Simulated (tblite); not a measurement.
**Run report: C₃H₉GaO₃, geometry relaxation**

C₃H₉GaO₃, computed with GFN2-xTB geometry optimisation, gas phase (tblite 0.8.0).

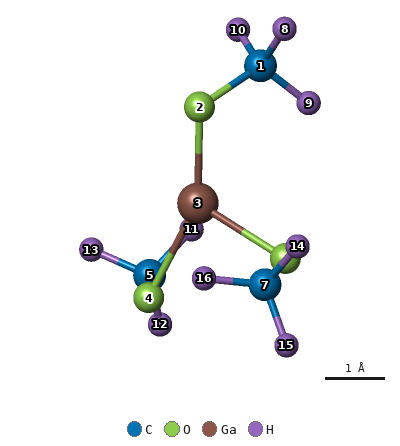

*The structure as given in the input (ball-and-stick view, seen at a tilt; atoms are numbered from 1 in the order of the input). Sticks mark near contacts.*

Bond lengths as drawn: C–H 1.07 to 1.11 Å, C–O 1.38 to 1.39 Å and Ga–O 1.74 to 1.99 Å.

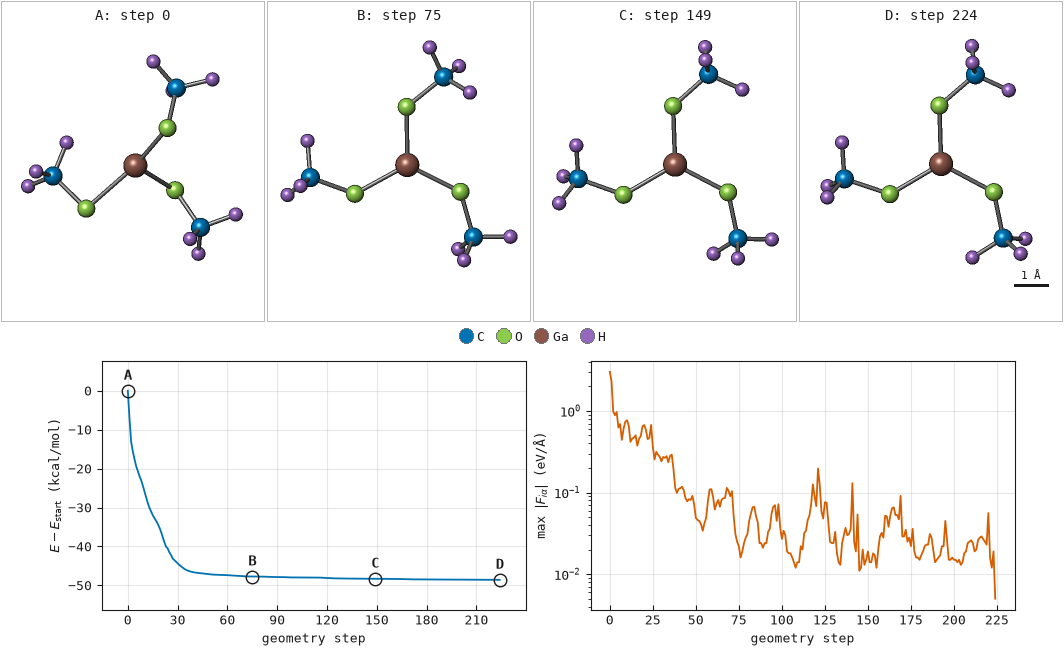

*Frames of the relaxation (ball-and-stick view, seen at a tilt) above the curves, on which the letters mark them (steps are counted from 0).*

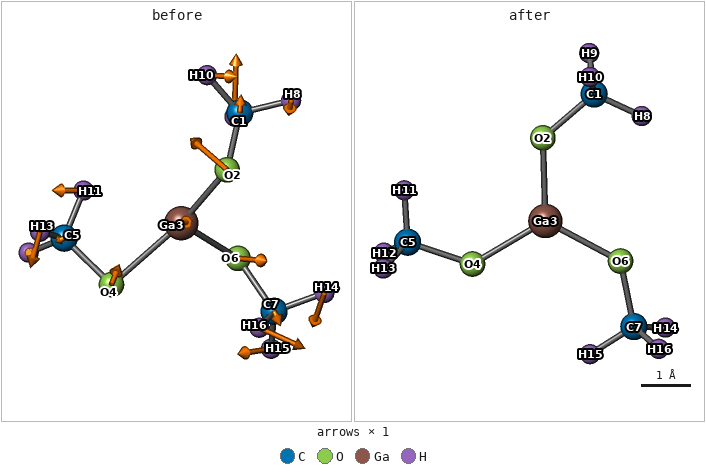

*Before (left) and after (right) the relaxation, at one scale (ball-and-stick view, seen at a tilt). The orange arrows give the displacements, at true length.*

H9 moves most after the best rigid fit: 1.38 Å. By element the largest moves are H 1.38 Å, O 1.37 Å, Ga 0.45 Å, C 0.39 Å. Among the contacts that change: Ga3–O6 1.989 → 1.767 Å, Ga3–O4 1.945 → 1.767 Å, C1–O2 1.378 → 1.417 Å, O4–C5 1.386 → 1.417 Å. Among the angles that change: O2–Ga3–O4 154.7° → 119.9°, Ga3–O4–C5 95.6° → 129.6°, O4–Ga3–O6 95.0° → 120.0°. The energy falls by 48.6 kcal/mol in 224 geometry steps. The largest force component goes from 3 to 0.005 eV/Å. (Atoms are counted from 1 in the order of the input.)

The input and output of the run follow.

**Input file**
```
{"job": {"kind": "relax", "xc": "GFN2-xTB", "basis": "xTB"}, "charge": 0, "multiplicity": 1}
C     -0.742600     2.415200    -0.076000
O     -0.380000     1.486200    -1.026900
Ga     0.299500     0.050800    -0.322100
O      1.599000    -1.388800    -0.170000
C      2.537000    -0.649000     0.533400
O     -1.181000    -0.962400     0.537900
C     -1.848800    -1.783500    -0.367700
H     -1.721200     2.832200    -0.399000
H     -0.878000     1.989500     0.942600
H      0.027200     3.201800    -0.040300
H      2.122200     0.237600     1.019700
H      3.076200    -1.244100     1.286600
H      3.243600    -0.268200    -0.234300
H     -2.833400    -1.297400    -0.514000
H     -1.985400    -2.767700     0.122400
H     -1.349300    -1.834100    -1.315000
```

The first line tells a small driver script what to run in tblite; the rest is the geometry in Å.

Run as:
```bash
OMP_NUM_THREADS=1 python <driver script> task.json out
```

**What the program printed**
```
step      E/eV     max force
  0    -663.38648    3.167
  1    -663.69062    2.540
  2    -663.95460    1.306
  3    -664.05947    1.001
  4    -664.14506    1.089
  5    -664.22417    0.759
  6    -664.27983    0.833
  7    -664.33557    0.559
  8    -664.38128    0.663
  9    -664.44046    0.765
 10    -664.50659    0.811
 11    -664.57269    0.693
 12    -664.63578    0.534
 13    -664.68793    0.600
 14    -664.73047    0.641
 15    -664.77155    0.610
 16    -664.80423    0.431
 17    -664.83428    0.489
 18    -664.86805    0.542
 19    -664.90791    0.671
 20    -664.95617    0.721
 21    -665.01300    0.656
 22    -665.07316    0.540
 23    -665.12225    0.550
 24    -665.14270    0.784
 25    -665.18589    0.419
 26    -665.21508    0.343
 27    -665.25409    0.329
 28    -665.27254    0.322
 29    -665.29051    0.341
 30    -665.30970    0.304
 31    -665.32641    0.383
 32    -665.34035    0.393
 33    -665.35540    0.328
 34    -665.36981    0.253
 35    -665.38137    0.296
 36    -665.38884    0.318
 37    -665.39600    0.214
 38    -665.40116    0.128
 39    -665.40603    0.141
 40    -665.40950    0.159
 41    -665.41258    0.123
 42    -665.41481    0.137
 43    -665.41684    0.130
 44    -665.41870    0.093
 45    -665.42067    0.101
 46    -665.42316    0.109
 47    -665.42614    0.107
 48    -665.42917    0.120
 49    -665.43163    0.091
 50    -665.43320    0.061
 51    -665.43412    0.055
 52    -665.43476    0.059
 53    -665.43526    0.048
 54    -665.43563    0.041
 55    -665.43593    0.053
 56    -665.43628    0.061
 57    -665.43686    0.080
 58    -665.43784    0.113
 59    -665.43924    0.113
 60    -665.44071    0.105
 61    -665.44196    0.082
 62    -665.44320    0.086
 63    -665.44458    0.095
 64    -665.44588    0.077
 65    -665.44690    0.085
 66    -665.44781    0.091
 67    -665.44903    0.086
 68    -665.45077    0.115
 69    -665.45267    0.106
 70    -665.45375    0.098
 71    -665.45415    0.107
 72    -665.45490    0.056
 73    -665.45526    0.034
 74    -665.45546    0.027
 75    -665.45557    0.024
 76    -665.45563    0.018
 77    -665.45570    0.020
 78    -665.45579    0.028
 79    -665.45593    0.037
 80    -665.45616    0.045
 81    -665.45654    0.051
 82    -665.45718    0.064
 83    -665.45811    0.077
 84    -665.45915    0.073
 85    -665.46000    0.054
 86    -665.46045    0.045
 87    -665.46066    0.028
 88    -665.46081    0.028
 89    -665.46091    0.030
 90    -665.46103    0.028
 91    -665.46116    0.030
 92    -665.46137    0.042
 93    -665.46168    0.051
 94    -665.46218    0.060
 95    -665.46306    0.074
 96    -665.46418    0.086
 97    -665.46519    0.059
 98    -665.46552    0.084
 99    -665.46578    0.039
100    -665.46598    0.028
101    -665.46618    0.038
102    -665.46634    0.033
103    -665.46644    0.020
104    -665.46649    0.019
105    -665.46655    0.018
106    -665.46661    0.016
107    -665.46667    0.014
108    -665.46672    0.014
109    -665.46676    0.015
110    -665.46681    0.015
111    -665.46687    0.023
112    -665.46696    0.021
113    -665.46706    0.032
114    -665.46720    0.035
115    -665.46746    0.048
116    -665.46786    0.054
117    -665.46864    0.081
118    -665.46869    0.151
119    -665.47104    0.100
120    -665.47278    0.084
121    -665.47250    0.260
122    -665.47318    0.147
123    -665.47504    0.070
124    -665.47592    0.057
125    -665.47631    0.080
126    -665.47687    0.078
127    -665.47786    0.045
128    -665.47812    0.034
129    -665.47827    0.033
130    -665.47837    0.033
131    -665.47842    0.042
132    -665.47850    0.020
133    -665.47856    0.019
134    -665.47865    0.018
135    -665.47876    0.025
136    -665.47888    0.032
137    -665.47902    0.037
138    -665.47920    0.031
139    -665.47940    0.034
140    -665.47971    0.050
141    -665.47893    0.148
142    -665.48004    0.034
143    -665.48018    0.024
144    -665.48027    0.056
145    -665.48043    0.013
146    -665.48047    0.014
147    -665.48058    0.020
148    -665.48063    0.014
149    -665.48069    0.016
150    -665.48075    0.021
151    -665.48083    0.015
152    -665.48087    0.017
153    -665.48090    0.019
154    -665.48095    0.018
155    -665.48100    0.015
156    -665.48109    0.022
157    -665.48118    0.031
158    -665.48131    0.034
159    -665.48149    0.031
160    -665.48168    0.062
161    -665.48191    0.054
162    -665.48230    0.038
163    -665.48299    0.055
164    -665.48356    0.071
165    -665.48388    0.110
166    -665.48457    0.066
167    -665.48525    0.060
168    -665.48571    0.059
169    -665.48619    0.096
170    -665.48674    0.042
171    -665.48704    0.031
172    -665.48726    0.039
173    -665.48742    0.026
174    -665.48762    0.037
175    -665.48784    0.026
176    -665.48791    0.046
177    -665.48809    0.022
178    -665.48820    0.022
179    -665.48833    0.021
180    -665.48840    0.018
181    -665.48848    0.019
182    -665.48857    0.021
183    -665.48864    0.023
184    -665.48875    0.023
185    -665.48886    0.029
186    -665.48899    0.036
187    -665.48910    0.029
188    -665.48925    0.024
189    -665.48933    0.019
190    -665.48940    0.021
191    -665.48946    0.023
192    -665.48956    0.023
193    -665.48967    0.022
194    -665.48979    0.024
195    -665.48986    0.047
196    -665.48997    0.032
197    -665.49007    0.019
198    -665.49018    0.015
199    -665.49025    0.016
200    -665.49030    0.017
201    -665.49034    0.016
202    -665.49038    0.014
203    -665.49043    0.017
204    -665.49048    0.017
205    -665.49056    0.018
206    -665.49066    0.021
207    -665.49078    0.023
208    -665.49091    0.029
209    -665.49103    0.030
210    -665.49114    0.029
211    -665.49121    0.028
212    -665.49127    0.024
213    -665.49134    0.026
214    -665.49142    0.026
215    -665.49152    0.030
216    -665.49166    0.033
217    -665.49181    0.031
218    -665.49197    0.030
219    -665.49213    0.024
220    -665.49215    0.067
221    -665.49234    0.018
222    -665.49241    0.013
223    -665.49247    0.024
224    -665.49250    0.006
```

**Trajectory as extended XYZ (Å, eV, eV/Å), 7 of the 225 frames kept, from step=0 to step=224**
```
16
Properties=species:S:1:pos:R:3:forces:R:3 step=0 energy=-663.38648
C    -0.7426    2.4152   -0.0760   -0.8130   1.2670   0.8220
O    -0.3800    1.4862   -1.0269    0.5730  -0.3800  -0.9850
Ga    0.2995    0.0508   -0.3221   -0.9290  -3.0090   0.3370
O     1.5990   -1.3888   -0.1700   -1.3810   0.6340  -0.3160
C     2.5370   -0.6490    0.5334    1.7700   0.3840  -0.3380
O    -1.1810   -0.9624    0.5379    1.4080   1.2520   0.3180
C    -1.8488   -1.7835   -0.3677   -1.2630   0.0350   0.4640
H    -1.7212    2.8322   -0.3990    0.5030   0.0170   0.2070
H    -0.8780    1.9895    0.9426   -0.0720   0.2560  -0.3240
H     0.0272    3.2018   -0.0403   -0.3120   0.1150   0.1630
H     2.1222    0.2376    1.0197    0.0720   0.2470   0.5680
H     3.0762   -1.2441    1.2866   -0.1960  -0.1090  -0.3280
H     3.2436   -0.2682   -0.2343    0.3530   0.0340   0.5800
H    -2.8334   -1.2974   -0.5140    0.0050  -0.4750  -0.2160
H    -1.9854   -2.7677    0.1224    0.1190   0.2810  -0.4430
H    -1.3493   -1.8341   -1.3150    0.1630  -0.5480  -0.5080
16
Properties=species:S:1:pos:R:3:forces:R:3 step=37 energy=-665.39600
C    -0.7650    2.6172    0.0614   -0.0650   0.0990  -0.0260
O     0.2135    1.6001    0.0834    0.1060   0.0470  -0.0440
Ga    0.1309   -0.1425   -0.1733    0.0210  -0.1080   0.1000
O     1.6586   -1.0357    0.0123   -0.0290  -0.0030   0.1620
C     2.9188   -0.5727    0.4831   -0.0700  -0.0510  -0.0470
O    -1.4869   -0.7823   -0.4671   -0.0820  -0.0530   0.0290
C    -2.1975   -2.0096   -0.4932    0.0530   0.0840  -0.0650
H    -1.3975    2.5766   -0.8268   -0.0120  -0.0920  -0.0210
H    -1.3994    2.5778    0.9479   -0.0180  -0.0160   0.0350
H    -0.2207    3.5641    0.0492    0.0410   0.0610   0.0350
H     2.8428    0.2912    1.1543   -0.0550  -0.0680  -0.1950
H     3.3715   -1.3989    1.0432   -0.0430   0.0260  -0.0760
H     3.5486   -0.3228   -0.3753    0.0160   0.0450   0.1100
H    -3.2568   -1.7425   -0.5564    0.0060   0.0120   0.0470
H    -2.0332   -2.6022    0.4111    0.0390   0.0390  -0.0930
H    -1.9429   -2.5998   -1.3763    0.0920  -0.0240   0.0490
16
Properties=species:S:1:pos:R:3:forces:R:3 step=75 energy=-665.45557
C    -0.7764    2.7143    0.0601    0.0000   0.0000   0.0020
O     0.2061    1.7019    0.1969   -0.0030   0.0130   0.0030
Ga    0.0322   -0.0556    0.0618   -0.0060   0.0040  -0.0060
O     1.4630   -1.0765    0.2765    0.0170  -0.0030  -0.0120
C     2.8141   -0.6789    0.4419   -0.0030   0.0060  -0.0130
O    -1.5714   -0.7088   -0.2927   -0.0040   0.0070  -0.0080
C    -2.0504   -2.0204   -0.5283    0.0000  -0.0020   0.0010
H    -1.4105    2.5542   -0.8138   -0.0050  -0.0030   0.0030
H    -1.4083    2.7705    0.9490    0.0120   0.0050   0.0010
H    -0.2339    3.6563   -0.0597    0.0000  -0.0050   0.0030
H     2.9037    0.2882    0.9419   -0.0050  -0.0130  -0.0030
H     3.3013   -1.4444    1.0522   -0.0220   0.0100   0.0040
H     3.3089   -0.6199   -0.5307    0.0050  -0.0100   0.0150
H    -3.1354   -1.9319   -0.6363    0.0090  -0.0120   0.0070
H    -1.8262   -2.6907    0.3036    0.0040   0.0070   0.0030
H    -1.6320   -2.4404   -1.4450    0.0030  -0.0020  -0.0020
16
Properties=species:S:1:pos:R:3:forces:R:3 step=112 energy=-665.46696
C    -0.7911    2.8207    0.1210   -0.0050   0.0000  -0.0020
O     0.1695    1.7799    0.1597    0.0010  -0.0140   0.0140
Ga   -0.0321    0.0302   -0.0268    0.0050   0.0010   0.0060
O     1.3606   -1.0406    0.1620   -0.0070  -0.0050  -0.0010
C     2.7218   -0.7631    0.4389   -0.0040   0.0170   0.0020
O    -1.6090   -0.6921   -0.3922    0.0110   0.0160  -0.0020
C    -1.9209   -2.0653   -0.5556    0.0020  -0.0010  -0.0010
H    -1.5834    2.6237   -0.6036   -0.0100   0.0030   0.0010
H    -1.2403    2.9664    1.1061    0.0100  -0.0090   0.0000
H    -0.2577    3.7295   -0.1704    0.0020  -0.0020  -0.0150
H     2.8845    0.2789    0.7216    0.0020   0.0010  -0.0010
H     3.0352   -1.4085    1.2639    0.0030   0.0050  -0.0050
H     3.3181   -0.9864   -0.4491    0.0060  -0.0060   0.0080
H    -3.0113   -2.1306   -0.5896   -0.0190   0.0090   0.0030
H    -1.5518   -2.6661    0.2772    0.0020  -0.0200   0.0010
H    -1.5073   -2.4589   -1.4860    0.0010   0.0040  -0.0070
16
Properties=species:S:1:pos:R:3:forces:R:3 step=149 energy=-665.48069
C    -0.7760    2.7646    0.1695   -0.0050  -0.0050   0.0010
O     0.1778    1.7194    0.2434   -0.0030  -0.0090  -0.0050
Ga   -0.0085   -0.0221   -0.0004    0.0030   0.0080  -0.0010
O     1.4101   -1.0633    0.1708   -0.0090   0.0020   0.0040
C     2.7425   -0.7152    0.5067   -0.0100   0.0070   0.0010
O    -1.5918   -0.6994   -0.4080    0.0060   0.0050   0.0030
C    -1.9638   -2.0395   -0.6810   -0.0040   0.0020  -0.0010
H    -1.7739    2.4024   -0.0847   -0.0090  -0.0120  -0.0060
H    -0.8185    3.2636    1.1407    0.0070   0.0060   0.0010
H    -0.4518    3.4752   -0.5947    0.0030   0.0080  -0.0010
H     2.9293    0.3563    0.4108   -0.0020   0.0030   0.0020
H     2.9482   -1.0186    1.5356    0.0060  -0.0150   0.0030
H     3.4046   -1.2544   -0.1751    0.0130  -0.0040  -0.0020
H    -3.0363   -2.1123   -0.4804    0.0020  -0.0010   0.0070
H    -1.4334   -2.7534   -0.0479    0.0060   0.0020  -0.0040
H    -1.7736   -2.2854   -1.7279   -0.0050   0.0020  -0.0020
16
Properties=species:S:1:pos:R:3:forces:R:3 step=187 energy=-665.48910
C    -0.8418    2.7614    0.0906    0.0080   0.0050  -0.0040
O     0.1768    1.7819    0.2157   -0.0070   0.0080   0.0050
Ga    0.0388    0.0323   -0.0043   -0.0100  -0.0010  -0.0050
O     1.4158   -1.0500    0.2199   -0.0110  -0.0070  -0.0050
C     2.7621   -0.7909    0.5788   -0.0130  -0.0110   0.0010
O    -1.5376   -0.6349   -0.4448    0.0010  -0.0280   0.0070
C    -1.9322   -1.9766   -0.6753    0.0160  -0.0080   0.0090
H    -1.8294    2.3182   -0.0567    0.0150   0.0120   0.0000
H    -0.8520    3.3581    1.0065   -0.0020  -0.0110  -0.0030
H    -0.6112    3.4056   -0.7618    0.0050  -0.0100   0.0060
H     2.9454    0.2678    0.7731    0.0070  -0.0040  -0.0010
H     2.9915   -1.3646    1.4809    0.0050   0.0180  -0.0050
H     3.4090   -1.1215   -0.2381   -0.0040   0.0140   0.0070
H    -2.8336   -2.1679   -0.0879   -0.0170   0.0090   0.0050
H    -1.1636   -2.6950   -0.3821    0.0080   0.0150  -0.0170
H    -2.1533   -2.1059   -1.7375    0.0000  -0.0010   0.0000
16
Properties=species:S:1:pos:R:3:forces:R:3 step=224 energy=-665.49250
C    -0.7795    2.7806    0.0917   -0.0020  -0.0040   0.0000
O     0.1749    1.7416    0.2273    0.0050  -0.0020  -0.0020
Ga   -0.0051   -0.0015    0.0005    0.0010   0.0050   0.0000
O     1.3850   -1.0674    0.2334    0.0000   0.0020   0.0000
C     2.7212   -0.7475    0.5820    0.0000   0.0030  -0.0010
O    -1.5732   -0.6798   -0.4494   -0.0030  -0.0030   0.0010
C    -1.9431   -2.0285   -0.6805    0.0030  -0.0010  -0.0040
H    -1.7791    2.4019   -0.1319    0.0040   0.0030  -0.0040
H    -0.8132    3.3379    1.0312   -0.0020   0.0020   0.0030
H    -0.4614    3.4443   -0.7162   -0.0040  -0.0030   0.0020
H     2.8567    0.3178    0.7808    0.0000  -0.0050  -0.0010
H     2.9852   -1.3128    1.4794    0.0000   0.0010   0.0000
H     3.3768   -1.0410   -0.2417    0.0010  -0.0010   0.0020
H    -2.7732   -2.2749   -0.0138   -0.0030   0.0000   0.0010
H    -1.1216   -2.7239   -0.4956    0.0000   0.0020  -0.0020
H    -2.2656   -2.1290   -1.7200   -0.0010   0.0010   0.0050
```

**Key numbers**

| quantity | value |
| --- | --- |
| outcome | converged |
| total energy | −665.4925 eV |
| hardware | 1 CPU thread, shared host |
| wall time | 1.6 s |
| peak memory | 0.19 GiB |

Hardware: one thread of AMD EPYC 9R45. The machine was shared with other jobs.
